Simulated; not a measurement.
**YSb: how the settings move a single-point run**

Aim: see which settings change the result for YSb, by how much, and at what cost. The cell is built on a prototype (CsCl type) and needn't be the phase found in nature.

Program: an electronic-structure code. Level of theory: reference: DFT, PBE, plane waves, PAW. These are calculated values, not measurements.

2 further runs of the same task are left out: 1 for a known fault of the program, 1 that didn't finish.

### Step 1. The system as given

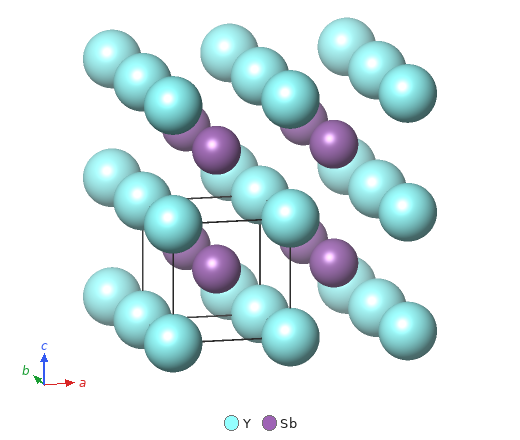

Start, viewed slightly off an axis; yttrium teal, antimony purple. 2×2×2 cells are drawn. Atoms on the faces are drawn again on the opposite ones.

As a file:

```
Y Sb
1.0
     3.80243    0.00000    0.00000
     0.00000    3.80243    0.00000
     0.00000    0.00000    3.80243
Y Sb
1 1
Direct
  0.00000 0.00000 0.00000
  0.50000 0.50000 0.50000
```

### Step 2. The reference run

input.yaml reads:

```yaml
crystal:
  lattice:
    - [3.8024323448, 0.0, 0.0]
    - [0.0, 3.8024323448, 0.0]
    - [0.0, 0.0, 3.8024323448]
  atoms:
    - { symbol: "Y", position: [0.0, 0.0, 0.0] }
    - { symbol: Sb, position: [0.5, 0.5, 0.5] }
kpoints:
  mp_grid: { grid: [4, 4, 4] }
hamiltonian:
  xc: pbe
scf:
  occupations: { method: fermi_dirac, width: 0.02 }
  n_extra_bands: 4
output:
  forces: true
  stress: true
  eigenvalues: true
```

Started as:

```bash
> dft run input.yaml --threads 4 --pin off --max-ram 3686MiB --backend cpu --events-out ev --progress --plain --runs-dir out
```

The main lines of its log:

```text
[...]
Basis set: ecut = 420 eV, 1045 PW (Γ), exchange–correlation on 54×54×54 points (8 copies of the dense FFT grid, shifted against one another)
[...]
k-points: 10 of 64
[...]
SCF iter   1: F=—  HF=-10334.772187 eV  |F-HF|=—  |Δ(HF+E_count)|=         —  Δρ=5.57e-3  dr2=3.44e-2  ethr=1.77e-3  ⟨swp⟩=6.0  Hψ=863  notcnv=0
preconditioner: auto → Resta (q_TF=auto, 2.408 Å⁻¹)  ε∞=6.2  [insulator: Δε(μ)=0.212 eV  Ē_g=6.237 eV  σ=0.020 eV  W_gap=0.66  n_scr=18 (ndim 8)  ℏωp=14.2 eV  f_vac=0.000  D(μ)=5.57/eV (n_scr^D=80)  ε∞_Penn≈6.2]
SCF iter   2: F=—  HF=-10334.765481 eV  |F-HF|=—  |Δ(HF+E_count)|=   6.71e-3  Δρ=3.03e-3  dr2=7.47e-3  ethr=1.32e-4  ⟨swp⟩=2.0  Hψ=284  notcnv=0
[...]
SCF iter   5: F=—  HF=-10334.764851 eV  |F-HF|=—  |Δ(HF+E_count)|=   1.69e-5  Δρ=4.29e-5  dr2=6.87e-7  ethr=1.14e-7  ⟨swp⟩=2.0  Hψ=209  notcnv=0
SCF iter   6: F=-10334.764852 eV  HF=-10334.764852 eV  |F-HF|=1.75e-8  |Δ(HF+E_count)|=   7.32e-7  Δρ=6.97e-6  dr2=1.32e-8  ethr=3.85e-10  ⟨swp⟩=6.6  Hψ=860  notcnv=0
[...]
SCF converged after 6 iterations
Free energy (F): -10334.764852 eV
[...]
E sigma→0 (E₀):  -10334.761175 eV
[...]
Fermi energy:    11.480991 eV
[...]
  P = ⅓ Tr σ = -0.1609 GPa (-1.609 kbar)
[...]
```

Wall time 0.7 s (4 threads of Arm Neoverse N1, shared host); peak memory 0.31 GiB.

### Step 3. Variant: exchange pbe, correlation pbe, coeff 0.4, omega 0.2078

input.yaml, as its differences from that of step 2:

```diff
@@ -11,3 +11,6 @@
 hamiltonian:
-  xc: pbe
+  xc:
+    exchange: pbe
+    correlation: pbe
+    exx: { coeff: 0.4, omega: 0.2078 }
 scf:
```

Started as:

```bash
> dft run input.yaml --threads 4 --pin off --max-ram 3686MiB --backend cpu --events-out ev --progress --plain --runs-dir out
```

The log of the run (excerpt; [...] marks lines left out):

```text
Warning: output.stress: scf.convergence.dr2_threshold = 1e-7 eV (the SCF's general default) is looser than the 2e-10 eV advised for a printed stress (1e-10 eV for each atom of the cell: 2). What an SCF threshold leaves in a stress goes as its square root, and in the free energy as the [...]
Warning: output.stress: scf.exx.energy_threshold = 1e-6 eV is looser than the 2e-8 eV advised for a stress under a hybrid functional (1e-8 eV for each atom of the cell: 2). Every SCF of the exchange loop can meet its threshold on dr2 while the loop round them stops early: no threshold on [...]
Warning: RAYON_NUM_THREADS=4 ignored (pool sized by the plan → 4); use --threads N
scf.n_extra_bands = 4 over 13 filled bands (N_el = 26.0): the run solves 17 bands
[...]
Pseudopotentials: kind: paw
Pseudopotential: Y, paw, valence charge 11, recommended cutoff 420 eV (normal), Y.paw
Pseudopotential: Sb, paw, valence charge 15, recommended cutoff 420 eV (normal), Sb.paw
Functional definition: unnamed
[...]
Crystal: 2 atoms, lattice volume = 54.977 Å³
Basis set: ecut = 420 eV, 1045 PW (Γ), exchange–correlation on 54×54×54 points (8 copies of the dense FFT grid, shifted against one another)
Bands: 17, of which v1, the nominal top of the filled ones, is band 13 counted from 1 (12 counted from 0)
Symmetry: 48 space group operations
Space group: Pm-3m (ITA 221), of the structure as read, at distance tolerance 3.8e-5 Å
k-points: 10 of 64
[...]
SCF iter   1: F=—  HF=-10334.774297 eV  |F-HF|=—  |Δ(HF+E_count)|=         —  Δρ=5.88e-3  dr2=3.85e-2  ethr=1.77e-3  ⟨swp⟩=6.0  Hψ=668  notcnv=0
[...]
Frozen-core exchange: fock
[...]
hybrid outer 1: dexx = +3.968e-2 eV, tail = 3.78e-2 eV
[...]
Frozen-core exchange: fock
[...]
SCF 3 stopped early in 2 iterations: F = -10345.840695 eV  dr2 = 2.05e-4
hybrid outer 2: dexx = +1.823e-3 eV, tail = 4.32e-4 eV, Δε = 1.82e-1 eV (about 3.44e-2 eV left of the loop's levels)
[...]
Frozen-core exchange: fock
[...]
SCF 4 stopped early in 9 iterations: F = -10345.843985 eV  dr2 = 3.06e-7
hybrid outer 3: dexx = +7.399e-4 eV, tail = 1.64e-6 eV, Δε = 5.51e-2 eV (about 1.59e-3 eV left of the loop's levels)
[...]
Frozen-core exchange: fock
[...]
SCF iter   4: F=-10345.843975 eV  HF=-10345.843975 eV  |F-HF|=4.85e-9  |Δ(HF+E_count)|=   1.41e-8  Δρ=2.05e-6  dr2=6.07e-9  ethr=1.24e-10  ⟨swp⟩=2.5  Hψ=311  notcnv=0  defer=1
[...]
hybrid outer 4: dexx = +5.913e-8 eV, tail = 1.33e-8 eV, Δε = 9.58e-4 eV (about 1.60e-4 eV left of the loop's levels)
hybrid SCF converged: 4 outer / 21 inner (+8 warm-up), last move |dexx| = 5.91e-8 eV, tail = 1.33e-8 eV
Stability not checked: this state was not tested for a lower state beside it, because the functional holds exact exchange (a hybrid, or Hartree-Fock), whose exchange loop this test does not read (fock_operator; see scf.lower_state_search)
Free energy (F): -10345.843975 eV
Frozen-core exchange: fock
[...]
E sigma→0 (E₀):  -10345.843344 eV
Entropy (-TS):   -0.001261 eV (-0.630 meV/atom)
Fermi energy:    11.577431 eV
[...]
--- Forces (eV/Å), atoms counted from 1 ---
  atom   1  Y     -0.00000000     0.00000000     0.00000000
  atom   2  Sb     0.00000000     0.00000000     0.00000000
[...]
--- Stress (GPa, compression-positive) ---
       -0.471695       0.000000       0.000000
        0.000000      -0.471695       0.000000
        0.000000       0.000000      -0.471695
  P = ⅓ Tr σ = -0.4717 GPa (-4.717 kbar)
--- Band table (eV; the first three rows and the last of 10) ---
  k-point 0: bands = ["-37.2194", "-20.5145", "-20.5145", "-20.5028", "-20.5028", "-20.5028", "-14.9759", "-14.9759", "-14.9759", "-1.1191", "11.2221", "11.2221", "11.5918", "11.5918", "11.5918", "15.3759", "15.3759"]
[...]
```

Run time: 16 s. Hardware: 4 threads of Arm Neoverse N1, shared host; peak memory 0.86 GiB.

A change of functional puts the total energy on another scale; the pressure goes from -0.2 to -0.5 GPa.

### Step 4. Variant: xc lc_wpbe

input.yaml, as its differences from that of step 2:

```diff
@@ -11,3 +11,3 @@
 hamiltonian:
-  xc: pbe
+  xc: lc_wpbe
 scf:
```

Started as:

```bash
> dft run input.yaml --threads 4 --pin off --max-ram 3686MiB --backend cpu --events-out ev --progress --plain --runs-dir out
```

The log of the run (excerpt; [...] marks lines left out):

```text
Warning: output.stress: scf.convergence.dr2_threshold = 1e-7 eV (the SCF's general default) is looser than the 2e-10 eV advised for a printed stress (1e-10 eV for each atom of the cell: 2). What an SCF threshold leaves in a stress goes as its square root, and in the free energy as the [...]
Warning: output.stress: scf.exx.energy_threshold = 1e-6 eV is looser than the 2e-8 eV advised for a stress under a hybrid functional (1e-8 eV for each atom of the cell: 2). Every SCF of the exchange loop can meet its threshold on dr2 while the loop round them stops early: no threshold on [...]
Warning: RAYON_NUM_THREADS=4 ignored (pool sized by the plan → 4); use --threads N
scf.n_extra_bands = 4 over 13 filled bands (N_el = 26.0): the run solves 17 bands
[...]
[... 3 set-up lines as earlier in the session ...]
Functional definition: LC-wPBE
[...]
Crystal: 2 atoms, lattice volume = 54.977 Å³
Basis set: ecut = 420 eV, 1045 PW (Γ), exchange–correlation on 54×54×54 points (8 copies of the dense FFT grid, shifted against one another)
[...]
hybrid outer 5: dexx = +7.330e-9 eV, tail = 3.19e-9 eV, Δε = 1.77e-4 eV (about 5.10e-5 eV left of the loop's levels), ΔF = 1.14e-29 eV/Å (tail 9.11e-30)
hybrid SCF converged: 5 outer / 30 inner (+8 warm-up), last move |dexx| = 7.33e-9 eV, tail = 3.19e-9 eV
Stability not checked: this state was not tested for a lower state beside it, because the functional holds exact exchange (a hybrid, or Hartree-Fock), whose exchange loop this test does not read (fock_operator; see scf.lower_state_search)
Free energy (F): -10332.465188 eV
Frozen-core exchange: fock
[...]
E sigma→0 (E₀):  -10332.464590 eV
Entropy (-TS):   -0.001194 eV (-0.597 meV/atom)
Fermi energy:    11.068355 eV
[...]
--- Forces (eV/Å), atoms counted from 1 ---
  atom   1  Y      0.00000000    -0.00000000     0.00000000
  atom   2  Sb     0.00000000    -0.00000000     0.00000000
[...]
--- Stress (GPa, compression-positive) ---
       -1.729632       0.000000       0.000000
        0.000000      -1.729632       0.000000
        0.000000       0.000000      -1.729632
  P = ⅓ Tr σ = -1.7296 GPa (-17.296 kbar)
--- Band table (eV; the first three rows and the last of 10) ---
  k-point 0: bands = ["-38.8424", "-21.7379", "-21.7379", "-21.7298", "-21.7298", "-21.7298", "-17.5831", "-17.5831", "-17.5831", "-4.6063", "10.8643", "10.8643", "11.0822", "11.0822", "11.0822", "17.4263", "17.4263"]
[...]
```

Wall time 21 s (4 threads of Arm Neoverse N1, shared host); peak memory 0.98 GiB.

A change of functional puts the total energy on another scale; the pressure goes from -0.2 to -1.7 GPa. At this fixed cell a lower pressure means that this functional prefers a smaller volume than the reference.

### Step 5. Changed: exchange pbe, correlation pbe, coeff 1.0, omega 0.2078

input.yaml, as its differences from that of step 2:

```diff
@@ -11,3 +11,6 @@
 hamiltonian:
-  xc: pbe
+  xc:
+    exchange: pbe
+    correlation: pbe
+    exx: { coeff: 1.0, omega: 0.2078 }
 scf:
```

Started as:

```bash
> dft run input.yaml --threads 4 --pin off --max-ram 3686MiB --backend cpu --events-out ev --progress --plain --runs-dir out
```

The log of the run (excerpt; [...] marks lines left out):

```text
Warning: output.stress: scf.convergence.dr2_threshold = 1e-7 eV (the SCF's general default) is looser than the 2e-10 eV advised for a printed stress (1e-10 eV for each atom of the cell: 2). What an SCF threshold leaves in a stress goes as its square root, and in the free energy as the [...]
Warning: output.stress: scf.exx.energy_threshold = 1e-6 eV is looser than the 2e-8 eV advised for a stress under a hybrid functional (1e-8 eV for each atom of the cell: 2). Every SCF of the exchange loop can meet its threshold on dr2 while the loop round them stops early: no threshold on [...]
Warning: RAYON_NUM_THREADS=4 ignored (pool sized by the plan → 4); use --threads N
scf.n_extra_bands = 4 over 13 filled bands (N_el = 26.0): the run solves 17 bands
[...]
[... 4 set-up lines as earlier in the session ...]
[...]
Crystal: 2 atoms, lattice volume = 54.977 Å³
Basis set: ecut = 420 eV, 1045 PW (Γ), exchange–correlation on 54×54×54 points (8 copies of the dense FFT grid, shifted against one another)
[...]
SCF iter   5: F=-10363.146686 eV  HF=-10363.146686 eV  |F-HF|=1.44e-10  |Δ(HF+E_count)|=   1.36e-9  Δρ=6.34e-7  dr2=3.49e-10  ethr=3.62e-11  ⟨swp⟩=3.6  Hψ=425  notcnv=0
[...]
hybrid outer 5: dexx = +4.752e-7 eV, tail = 2.50e-8 eV, Δε = 8.82e-4 eV (about 1.74e-4 eV left of the loop's levels)
hybrid SCF converged: 5 outer / 28 inner (+8 warm-up), last move |dexx| = 4.75e-7 eV, tail = 2.50e-8 eV
Stability not checked: this state was not tested for a lower state beside it, because the functional holds exact exchange (a hybrid, or Hartree-Fock), whose exchange loop this test does not read (fock_operator; see scf.lower_state_search)
Free energy (F): -10363.146686 eV
Frozen-core exchange: fock
[...]
E sigma→0 (E₀):  -10363.146686 eV
Fermi energy:    11.667715 eV
[...]
--- Forces (eV/Å), atoms counted from 1 ---
  atom   1  Y     -0.00000000     0.00000000     0.00000000
  atom   2  Sb    -0.00000000     0.00000000     0.00000000
[...]
--- Stress (GPa, compression-positive) ---
       -0.999128       0.000000       0.000000
        0.000000      -0.999128       0.000000
        0.000000       0.000000      -0.999128
  P = ⅓ Tr σ = -0.9991 GPa (-9.991 kbar)
--- Band table (eV; the first three rows and the last of 10) ---
  k-point 0: bands = ["-45.3772", "-26.3790", "-26.3790", "-26.3574", "-26.3574", "-26.3574", "-19.9088", "-19.9088", "-19.9088", "-4.4113", "10.6883", "10.6883", "10.6883", "12.0774", "12.0774", "16.7916", "16.7916"]
[...]
```

Run time: 19 s. Hardware: 4 threads of Arm Neoverse N1, shared host; peak memory 0.87 GiB.

Total energies don't compare across a change of functional; the pressure goes from -0.2 to -1.0 GPa and a gap of 0.83 eV opens on the mesh. At this fixed cell a lower pressure means that this functional prefers a smaller volume than the reference.

### Step 6. Variant: xc r2scan50

input.yaml, as its differences from that of step 2:

```diff
@@ -11,3 +11,3 @@
 hamiltonian:
-  xc: pbe
+  xc: r2scan50
 scf:
```

Started as:

```bash
> dft run input.yaml --threads 4 --pin off --max-ram 3686MiB --backend cpu --events-out ev --progress --plain --runs-dir out
```

The log of the run (excerpt; [...] marks lines left out):

```text
Warning: output.stress: scf.convergence.dr2_threshold = 1e-7 eV (the SCF's general default) is looser than the 2e-10 eV advised for a printed stress (1e-10 eV for each atom of the cell: 2). What an SCF threshold leaves in a stress goes as its square root, and in the free energy as the [...]
Warning: output.stress: scf.exx.energy_threshold = 1e-6 eV is looser than the 2e-8 eV advised for a stress under a hybrid functional (1e-8 eV for each atom of the cell: 2). Every SCF of the exchange loop can meet its threshold on dr2 while the loop round them stops early: no threshold on [...]
Warning: RAYON_NUM_THREADS=4 ignored (pool sized by the plan → 4); use --threads N
scf.n_extra_bands = 4 over 13 filled bands (N_el = 26.0): the run solves 17 bands
[...]
[... 1 set-up line as earlier in the session ...]
Pseudopotential: Y, paw, valence charge 11, recommended cutoff 500 eV (meta_gga), Y.paw
Pseudopotential: Sb, paw, valence charge 15, recommended cutoff 500 eV (meta_gga), Sb.paw
Functional definition: r2SCAN50
[...]
Crystal: 2 atoms, lattice volume = 54.977 Å³
[...]
hybrid outer 5: dexx = +1.280e-8 eV, tail = 6.86e-9 eV, Δε = 2.03e-4 eV (about 7.75e-5 eV left of the loop's levels), ΔF = 1.79e-29 eV/Å (tail inf)
hybrid SCF converged: 5 outer / 29 inner (+10 warm-up), last move |dexx| = 1.28e-8 eV, tail = 6.86e-9 eV
Stability not checked: this state was not tested for a lower state beside it, because the functional holds exact exchange (a hybrid, or Hartree-Fock), whose exchange loop this test does not read (fock_operator; see scf.lower_state_search)
Free energy (F): -10359.986899 eV
Frozen-core exchange: fock
[...]
E sigma→0 (E₀):  -10359.986303 eV
Entropy (-TS):   -0.001193 eV (-0.597 meV/atom)
Fermi energy:    11.512539 eV
[...]
--- Forces (eV/Å), atoms counted from 1 ---
  atom   1  Y     -0.00000000    -0.00000000     0.00000000
  atom   2  Sb     0.00000000    -0.00000000     0.00000000
[...]
--- Stress (GPa, compression-positive) ---
       -0.756874       0.000000       0.000000
        0.000000      -0.756874       0.000000
        0.000000       0.000000      -0.756874
  P = ⅓ Tr σ = -0.7569 GPa (-7.569 kbar)
--- Band table (eV; the first three rows and the last of 10) ---
  k-point 0: bands = ["-39.9699", "-22.5908", "-22.5908", "-22.5799", "-22.5799", "-22.5799", "-16.9219", "-16.9219", "-16.9219", "-2.6858", "11.0382", "11.0382", "11.5264", "11.5264", "11.5264", "16.4088", "16.4088"]
[...]
```

Wall time 25 s (4 threads of Arm Neoverse N1, shared host); peak memory 1.1 GiB.

After a change of functional the difference of the totals has no physical meaning; the pressure goes from -0.2 to -0.8 GPa. At this fixed cell a lower pressure means that this functional prefers a smaller volume than the reference.

### Step 7. Comparison

```tsv
run	ending	energy change	pressure (GPa)	gap (eV)	force (eV/Å)	cycles	time
reference	converged	-	-0.2	0.00	0.00	6	0.7 s
1: exchange pbe, correlation pbe, coeff 0.4, omega 0.2078	converged	not comparable	-0.5	0.00	0.00	29	16 s
2: xc lc_wpbe	converged	not comparable	-1.7	0.00	0.00	38	21 s
3: exchange pbe, correlation pbe, coeff 1.0, omega 0.2078	converged	not comparable	-1.0	0.83	0.00	36	19 s
4: xc r2scan50	converged	not comparable	-0.8	0.00	0.00	39	25 s
```

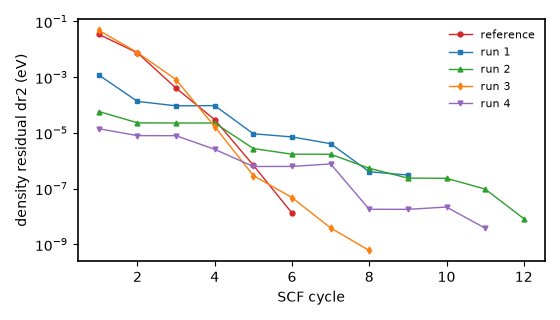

Residual by cycle in the longest SCF loop of each run; runs are numbered as in the table.

The totals of these runs aren't set against each other here.
